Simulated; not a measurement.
# Ta2O5 (P2/m): the G0W0 gap against the k mesh

Wanted: mesh convergence of the gap correction in Ta2O5 (P2/m).

Calculated with an electronic-structure code; G0W0 on LDA, plane waves, PAW; PAW set soft_1.

### Step 1. Starting point

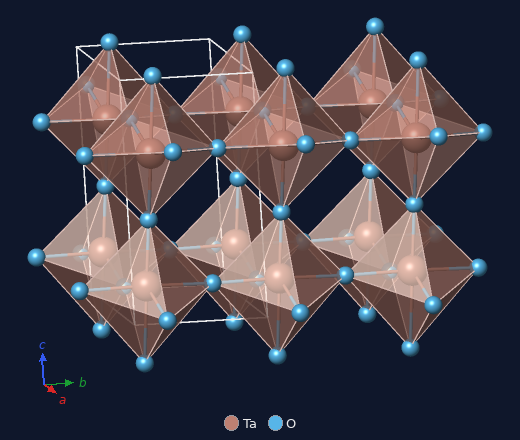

The cell as given, slightly off an axis (tantalum pink, oxygen blue). 2×2×1 cells are drawn. Some periodic images of atoms are drawn too.

Structure file:

```cif
data_structure
_symmetry_space_group_name_H-M 'P2/m'
_symmetry_Int_Tables_number 10
_cell_length_a 3.8414
_cell_length_b 3.8627
_cell_length_c 6.7776
_cell_angle_alpha 90.000
_cell_angle_beta 105.568
_cell_angle_gamma 90.000
_cell_volume 96.88
loop_
_atom_site_label
_atom_site_type_symbol
_atom_site_symmetry_multiplicity
_atom_site_Wyckoff_symbol
_atom_site_fract_x
_atom_site_fract_y
_atom_site_fract_z
_atom_site_occupancy
Ta1 Ta 2 m 0.64953 0.00000 0.79131 1
O1 O 2 n 0.66212 0.50000 0.79833 1
O2 O 2 m 0.18976 0.00000 0.87062 1
O3 O 1 g 0.50000 0.00000 0.50000 1
```

The cell and positions are those that the Materials Project relaxed with its own functionals (PBE, PBE+U or r2SCAN), kept fixed. Spin-orbit coupling is left out unless a step names it.

### Step 2. The 2×2×2 mesh

G0W0 replaces the xc potential by the self-energy, built once from these orbitals. Only a window of levels is corrected, while the sums run over the empty bands that the input names. This step takes PAW set soft_1 files.

input.yaml

```yaml
crystal:
  lattice:
    - [3.8414080139, 0.0, 0.0]
    - [0.0, 3.86271575, 0.0]
    - [-1.8189421445, 0.0, 6.5289594201]
  atoms:
    - { symbol: Ta, position: [0.64953073, 0.0, 0.79131453] }
    - { symbol: Ta, position: [0.35046927, 0.0, 0.20868547] }
    - { symbol: O, position: [0.6621243, 0.5, 0.79832929] }
    - { symbol: O, position: [0.3378757, 0.5, 0.20167071] }
    - { symbol: O, position: [0.18976057, 0.0, 0.87062125] }
    - { symbol: O, position: [0.81023943, 0.0, 0.12937875] }
    - { symbol: O, position: [0.5, 0.0, 0.5] }
kpoints:
  mp_grid: { grid: [2, 2, 2] }
hamiltonian:
  xc: lda
  pseudopotentials: { kind: paw, paw: { folder: soft_1 }, xc_functional: pbe }
scf:
  occupations: { method: fixed }
gw:
  n_empty_bands: 219
  ecut_chi: 100
  qp_bands: [v2, c2]
  qp_kpoints: band_edges
  screening: { model: contour_deformation }
```

Launch:

```
$ dft run input.yaml --threads 2 --pin off --max-ram 92160MiB --backend cuda --events-out ev --progress --plain --runs-dir out --devices 1 --max-vram 13GiB
```

Numbers of over 12 decimals in the logs are rounded to 6 here.

Output:

```text
GPUs: using 1 of 1 available (devices: 1).
Engine: dft, x86_64-unknown-linux-gnu
Pseudopotentials: kind: paw
Pseudopotential: Ta, paw, valence charge 13, recommended cutoff 420 eV (normal), soft_1/Ta.paw
Pseudopotential: O, paw, valence charge 6, recommended cutoff 420 eV (normal), soft_1/O.paw
Functional definition: SPW92
  exchange = slater_x
  correlation = pw_c
device memory: the entry about to start is reckoned to put 0.9 GiB on a device that reports 49.2 GiB free (of which the cap on the GPU budget leaves the run 13.0 GiB)
GPU FFT provider: cuFFT
GPU libraries: cuBLAS 13.8.2, cuFFT 12.4.0, cuSOLVER 12.3.4
Crystal: 7 atoms, lattice volume = 96.878 Å³
Basis set: ecut = 420 eV, 1913 PW (Γ)
Bands: 35, of which v1, the nominal top of the filled ones, is band 28 counted from 1 (27 counted from 0)
Symmetry: 4 space group operations
Space group: P2/m (ITA 10), of the structure as read, at distance tolerance 4.6e-5 Å
k-points: 8
Non-local potential: Ta, projectors of the file, l = 0: 3, l = 1: 2, l = 2: 2, l = 3: 1
Non-local potential: O, projectors of the file, l = 0: 2, l = 1: 2, l = 2: 1
PAW form: soft (Blöchl's): semilocal exchange-correlation on the pseudo side does not see the compensation charge
PAW frozen core: Ta, regenerated for the run's functional, and the local potential with it (the file was generated under x = pbe(κ = 0.804, μ = 0.219515), c = pbe(β = 0.066725))
PAW frozen core: O, regenerated for the run's functional, and the local potential with it (the file was generated under x = pbe(κ = 0.804, μ = 0.219515), c = pbe(β = 0.066725))
PAW one-centre angular grid: Ta, 590 points (default); XC on 64 Gauss nodes
PAW one-centre angular grid: O, 110 points (default); XC on 64 Gauss nodes
Initial density: superposition of atomic densities (chi_scale 0.1, normalization cell, long waves kept (reshape's long-wave potential 0.02 eV rms))
Initial wavefunctions: pseudopotential atomic-orbital guess
GPU buffer pool allocated for 34992 grid points (all kernels)
GPU transforms: local potential and band sums: pruned to the plane-wave sphere, on 25×25×45
Functional: x = slater, c = lda
SCF iter   1: F=—  HF=-22150.883530 eV  |F-HF|=—  |Δ(HF+E_count)|=         —  Δρ=6.65e-2  dr2=3.84e0  ethr=3.10e-3  ⟨swp⟩=3.8  Hψ=1014  notcnv=0  defer=28
preconditioner: auto → Resta (q_TF=auto, 2.490 Å⁻¹)  ε∞=5.2  [insulator: Δε(μ)=2.581 eV  Ē_g=11.689 eV  n_scr=26 (ndim 8)  ℏωp=23.9 eV  f_vac=0.085  ε∞_Penn≈5.2]
SCF iter   2: F=—  HF=-22150.151945 eV  |F-HF|=—  |Δ(HF+E_count)|=   7.32e-1  Δρ=3.44e-2  dr2=7.11e-1  ethr=3.10e-3  ⟨swp⟩=2.0  Hψ=512  notcnv=0  defer=26
SCF iter   3: F=—  HF=-22150.004719 eV  |F-HF|=—  |Δ(HF+E_count)|=   1.47e-1  Δρ=1.53e-2  dr2=2.40e-1  ethr=1.27e-3  ⟨swp⟩=2.4  Hψ=410  notcnv=0  defer=35
SCF iter   4: F=—  HF=-22149.942244 eV  |F-HF|=—  |Δ(HF+E_count)|=   6.25e-2  Δρ=3.30e-3  dr2=1.51e-2  ethr=4.29e-4  ⟨swp⟩=2.5  Hψ=472  notcnv=0  defer=40
SCF iter   5: F=—  HF=-22149.944479 eV  |F-HF|=—  |Δ(HF+E_count)|=   2.23e-3  Δρ=3.65e-3  dr2=1.14e-2  ethr=2.70e-5  ⟨swp⟩=2.0  Hψ=493  notcnv=0  defer=40
SCF iter   6: F=—  HF=-22149.942831 eV  |F-HF|=—  |Δ(HF+E_count)|=   1.65e-3  Δρ=6.55e-4  dr2=5.88e-4  ethr=2.04e-5  ⟨swp⟩=2.0  Hψ=429  notcnv=0  defer=40
SCF iter   7: F=—  HF=-22149.943212 eV  |F-HF|=—  |Δ(HF+E_count)|=   3.81e-4  Δρ=1.35e-4  dr2=2.30e-5  ethr=1.05e-6  ⟨swp⟩=2.0  Hψ=363  notcnv=0  defer=22
SCF iter   8: F=—  HF=-22149.943244 eV  |F-HF|=—  |Δ(HF+E_count)|=   3.22e-5  Δρ=2.78e-5  dr2=9.74e-7  ethr=4.10e-8  ⟨swp⟩=2.0  Hψ=372  notcnv=0  defer=13
SCF iter   9: F=—  HF=-22149.943245 eV  |F-HF|=—  |Δ(HF+E_count)|=   1.49e-6  Δρ=1.55e-5  dr2=1.87e-7  ethr=1.74e-9  ⟨swp⟩=2.0  Hψ=402  notcnv=0  defer=13
SCF iter  10: F=-22149.943245 eV  HF=-22149.943245 eV  |F-HF|=4.03e-8  |Δ(HF+E_count)|=  4.58e-10  Δρ=8.67e-6  dr2=6.22e-8  ethr=1.79e-10  ⟨swp⟩=9.5  Hψ=860  notcnv=0
SCF 1 converged in 10 iterations: F = -22149.943245 eV  dr2 = 6.22e-8
[...]
device memory: the entry about to start is reckoned to put 1.2 GiB on a device that reports 47.0 GiB free (of which the cap on the GPU budget leaves the run 13.0 GiB)
NSCF: frozen V_eff on 8 k-points
[...]
device memory: the entry about to start is reckoned to put 2.7 GiB on a device that reports 44.7 GiB free (of which the cap on the GPU budget leaves the run 13.0 GiB)
NSCF: frozen V_eff on 8 k-points
G₀W₀ screening: q 1/8
[... further progress lines ...]
device memory: the entry about to start is reckoned to put 0.4 GiB on a device that reports 44.1 GiB free (of which the cap on the GPU budget leaves the run 13.0 GiB)
NSCF: frozen V_eff on 1 k-points
device memory: the entry about to start is reckoned to put 0.4 GiB on a device that reports 44.1 GiB free (of which the cap on the GPU budget leaves the run 13.0 GiB)
NSCF: frozen V_eff on 1 k-points
SCF converged after 10 iterations
Free energy (F): -22149.943245 eV
Harris-Foulkes:  -22149.943245 eV  (|F-HF|=4.03e-8)
Internal energy: -22149.943245 eV  (E = F + TS)
E sigma→0 (E₀):  -22149.943245 eV
Fermi energy:    6.699011 eV
--- Per-component energies (eV) ---
  E_band       = -570.817274
  E_kinetic    = 1607.636733
  E_local      = -4414.769633  (includes V_loc(G=0)·N_el)
  E_nonlocal   = 264.948384
  E_hartree    = 1660.684586
  E_xc         = -981.494197
  E_vxc        = -911.021864  (∫ρ·V_xc dr)
  E_paw        = -16875.924482  (= ΣΔE_a)
  E_vpaw       = -438.985896  (= ΣTr[D̂ρ^β])
  E_aug_tail   = 0.004235  (compensation charges beyond the density's cutoff)
  E_ewald      = -3412.031471
  E_core_change = 1.002601  (= ΣΔE_core)
  E_smearing   = -0.000000  (= −TS)
  E_closure    = 0.000000  (closes the sum)
  Σ components = -22149.943245   (vs F -22149.943245, Δ=0.00e0)
--- Band table (eV; the first three rows and the last of 8) ---
  k-point 0: bands = [... 24 lower, 5.8188, 6.0101, 6.1280, 6.1751, 8.7193, 9.1116, 9.2758, 10.7652, ... 3 higher]
  k-point 1: bands = [... 24 lower, 5.8279, 5.9127, 5.9825, 6.0197, 8.6792, 9.1556, 9.2407, 10.6185, ... 3 higher]
  k-point 2: bands = [... 24 lower, 4.3081, 4.6881, 4.8923, 6.3919, 10.7727, 12.0676, 12.2610, 12.3325, ... 3 higher]
  k-point 7: bands = [... 24 lower, 4.5400, 5.9988, 6.5587, 6.6990, 9.6265, 11.5055, 12.1661, 12.7447, ... 3 higher]
--- G₀W₀: contour deformation, 7 samples at zero and on the imaginary axis and 1 off it, 8 q-points, 219 empty bands' worth ---
  eigenvalues of the whole cell's RPA ε∞ on this k-mesh (on a slab, of 1 + 4πα/V) = 4.9562, 5.0784, 14.0973; static W/v taken at q = 0 is 0.104286
  gw.qp_kpoints: band_edges: 8 of 8 stored k-points solved, in 1 pass; an edge of the gap read off the rows below is read off those points alone
    ik  band        ε_KS         Σx   Σc(E_QP)       V_xc       Z   E_QP_lin       E_QP  E_QP is
     0    27      6.1280   -28.2790     5.2053   -22.8168  0.7244     5.8696     5.8711  root
     0    28      6.1751   -25.6324     4.8364   -20.5522  0.7152     5.9299     5.9312  root
     0    29      8.7193   -12.6914    -5.0503   -18.8704  0.7697     9.8772     9.8481  root
     0    30      9.1116   -12.9578    -5.2043   -19.3213  0.7658    10.3036    10.2708  root
     1    27      5.9825   -28.2502     5.1740   -22.8000  0.7248     5.7045     5.7062  root
     1    28      6.0197   -25.2056     4.8311   -20.0883  0.7132     5.7316     5.7335  root
     1    29      8.6792   -12.6272    -5.0377   -18.7891  0.7705     9.8321     9.8035  root
     1    30      9.1556   -13.0172    -5.2285   -19.4112  0.7650    10.3545    10.3211  root
     2    27      4.8923   -25.2273     5.1403   -19.8333  0.7050     4.6367     4.6385  root
     2    28      6.3919   -25.8545     4.8580   -20.8508  0.7187     6.2458     6.2462  root
     2    29     10.7727   -14.1338    -5.0795   -20.4138  0.7520    12.0114    11.9732  root
     2    30     12.0676   -15.6590    -5.1817   -22.0451  0.7089    13.3333    13.2719  root
     3    27      5.2953   -24.8478     4.9169   -19.6779  0.7117     5.0406     5.0423  root
     3    28      6.4011   -25.8412     4.7557   -20.9521  0.7191     6.2673     6.2676  root
[...]
6    30     11.4470   -15.1189    -5.4344   -21.8344  0.7283    12.7730    12.7281  root
     7    27      6.5587   -26.1672     4.9344   -21.1030  0.7179     6.4286     6.4289  root
     7    28      6.6990   -26.3492     4.9223   -21.3184  0.7185     6.5902     6.5904  root
     7    29      9.6265   -13.5491    -5.0405   -19.7795  0.7657    10.8501    10.8163  root
     7    30     11.5055   -15.1829    -5.4510   -21.9173  0.7271    12.8339    12.7889  root
```

The job ended after 10 s (1 × NVIDIA H100 80GB HBM3 (shared by 6 runs) with 2 threads of AMD EPYC 7R13 (Zen 3), shared host; peak memory 1.2 GiB; 11 s of CPU time).

This step gave:

```yaml
bands_summed: 247
rpa_eps_infinity_on_this_mesh_eigenvalues: 4.956, 5.078, 14.10
plane_waves_in_the_screening_matrix: 221
q_points_in_the_mesh: 8
g0w0_gap_on_the_mesh: 3.213 eV
k_of_the_valence_top: -0.5, -0.5, -0.5
k_of_the_conduction_bottom: 0, 0, -0.5
starting_gap_on_the_mesh: 1.980 eV
z_at_the_valence_top: 0.7185
z_at_the_conduction_bottom: 0.7705
least_direct_g0w0_gap_on_the_computed_points: 3.917 eV
```

The gap on the mesh goes from 1.98 eV to 3.21 eV, a correction of +1.23 eV. Between the two edge states, bare exchange in place of the xc potential would open the gap by 11.19 eV, and correlation takes back 9.96 eV.

### Step 3. The 4×4×2 mesh

Only the mesh changes. It samples the long-range screening, which converges on its own terms.

input.yaml, as its differences from that of step 2:

```diff
@@ -14,3 +14,3 @@
 kpoints:
-  mp_grid: { grid: [2, 2, 2] }
+  mp_grid: { grid: [4, 4, 2] }
 hamiltonian:
```

Output:

```text
GPUs: using 1 of 1 available (devices: 1).
[...]
GPU FFT provider: cuFFT
GPU libraries: cuBLAS 13.8.2, cuFFT 12.4.0, cuSOLVER 12.3.4
Crystal: 7 atoms, lattice volume = 96.878 Å³
Basis set: ecut = 420 eV, 1913 PW (Γ)
Bands: 35, of which v1, the nominal top of the filled ones, is band 28 counted from 1 (27 counted from 0)
Symmetry: 4 space group operations
[...]
k-points: 18 of 32
[...]
GPU buffer pool allocated for 34992 grid points (all kernels)
[...]
SCF iter   1: F=—  HF=-22151.318964 eV  |F-HF|=—  |Δ(HF+E_count)|=         —  Δρ=6.33e-2  dr2=3.45e0  ethr=3.10e-3  ⟨swp⟩=3.7  Hψ=2229  notcnv=0  defer=64
[...]
SCF iter  11: F=-22150.459271 eV  HF=-22150.459271 eV  |F-HF|=1.50e-8  |Δ(HF+E_count)|=   5.15e-9  Δρ=4.96e-6  dr2=2.46e-8  ethr=1.79e-10  ⟨swp⟩=10.0  Hψ=1858  notcnv=0
SCF 1 converged in 11 iterations: F = -22150.459271 eV  dr2 = 2.46e-8
[...]
0    27      6.0064   -27.6995     4.7663   -22.6878  0.7443     5.7599     5.7608  root
     0    28      6.0231   -25.4893     4.5308   -20.7416  0.7268     5.8053     5.8062  root
     0    29      8.8009   -13.1697    -4.4791   -18.8464  0.7943    10.0188     9.9983  root
     0    30      9.1958   -13.3864    -4.6783   -19.3027  0.7900    10.4575    10.4338  root
     1    27      5.8399   -27.6562     4.6934   -22.7075  0.7461     5.5834     5.5845  root
     1    28      5.8403   -24.9707     4.5254   -20.1970  0.7228     5.5907     5.5920  root
     1    29      8.7603   -13.1103    -4.4630   -18.7651  0.7949     9.9721     9.9520  root
     1    30      9.2407   -13.4450    -4.7043   -19.3942  0.7893    10.5099    10.4856  root
[...]
17    27      6.5287   -26.1649     4.8220   -21.1444  0.7297     6.3295     6.3302  root
    17    28      6.6540   -26.3653     4.8292   -21.3515  0.7296     6.4688     6.4694  root
    17    29      9.7217   -13.5156    -4.9232   -19.7630  0.7804    11.0777    11.0459  root
    17    30     11.5962   -15.1255    -5.3461   -21.8967  0.7449    13.0681    13.0213  root
[key lines of the parts left out:]
SCF converged after 11 iterations
Free energy (F): -22150.459271 eV
Fermi energy:    6.653993 eV
```

The job ended after 18 s (1 × NVIDIA H100 80GB HBM3 (shared by 6 runs) with 2 threads; peak memory 1.3 GiB).

This step gave:

```
bands summed                                 : 247
RPA ε∞ on this mesh (eigenvalues)            : 4.803, 4.976, 7.545
plane waves in the screening matrix          : 221
q-points in the mesh                         : 32
G0W0 gap on the mesh                         : 3.483 eV
k of the valence top                         : -0.5, -0.5, -0.5
k of the conduction bottom                   : 0, 0, -0.5
starting gap on the mesh                     : 2.106 eV
Z at the valence top                         : 0.7296
Z at the conduction bottom                   : 0.7949
least direct G0W0 gap on the computed points : 4.192 eV
```

Against the run with 2×2×2 mesh, 219 empty bands, screening to 100 eV, PAW set soft_1 files, the gap moves by +0.27 eV, while the start moved by +0.13 eV.

### Step 4. The 4×4×4 mesh

input.yaml, as its differences from that of step 3:

```diff
@@ -14,3 +14,3 @@
 kpoints:
-  mp_grid: { grid: [4, 4, 2] }
+  mp_grid: { grid: [4, 4, 4] }
 hamiltonian:
```

Output:

```text
GPUs: using 1 of 1 available (devices: 1).
[...]
GPU FFT provider: cuFFT
GPU libraries: cuBLAS 13.8.2, cuFFT 12.4.0, cuSOLVER 12.3.4
Crystal: 7 atoms, lattice volume = 96.878 Å³
Basis set: ecut = 420 eV, 1913 PW (Γ)
Bands: 35, of which v1, the nominal top of the filled ones, is band 28 counted from 1 (27 counted from 0)
Symmetry: 4 space group operations
[...]
k-points: 30 of 64
[...]
1    30      9.2203   -13.4141    -4.6914   -19.3494  0.7895    10.4885    10.4643  root
[...]
29    27      6.5270   -26.1608     4.8166   -21.1444  0.7297     6.3266     6.3273  root
    29    28      6.6522   -26.3623     4.8246   -21.3516  0.7297     6.4654     6.4660  root
    29    29      9.7227   -13.5659    -4.8751   -19.7619  0.7818    11.0747    11.0437  root
    29    30     11.5959   -15.1235    -5.3504   -21.8947  0.7450    13.0646    13.0168  root
[key lines of the parts left out:]
SCF converged after 10 iterations
Free energy (F): -22150.471125 eV
Fermi energy:    6.652159 eV
```

The job ended after 30 s (1 × NVIDIA H100 80GB HBM3 (shared by 6 runs) with 2 threads; peak memory 1.5 GiB).

Numbers from this step:

| Quantity | Value |
| --- | --- |
| bands summed | 247 |
| RPA ε∞ on this mesh (eigenvalues) | 4.648, 4.948, 7.531 |
| plane waves in the screening matrix | 221 |
| G0W0 gap on the mesh | 3.491 eV |
| k of the valence top | -0.5, -0.5, -0.5 |
| k of the conduction bottom | 0, 0, -0.5 |
| starting gap on the mesh | 2.110 eV |
| least direct G0W0 gap on the computed points | 4.200 eV |

Against the run with 4×4×2 mesh, 219 empty bands, screening to 100 eV, PAW set soft_1 files, the gap moves by +0.008 eV.

(Part 1 of 2 ends here.)

[Paths, hosts, dates, memory and timing lines, banners, echoed tables and standing remarks are left out of the program output.]

[Logs are printed without paths, hosts, clocks, repeated set-up lines and the standing remarks that a program may print on its own settings, such as how far it seeks lower states.]

[Runs of the session that timed out or met a known fault of the program may be left out.]

[Cells called generated may have been cut or substituted from an entry of the Crystallography Open Database or the Materials Project.]

[Hosts, paths, dates, database ids (printed as entryN), source tags and the programs' standing remarks are cut or masked in the printed files.]
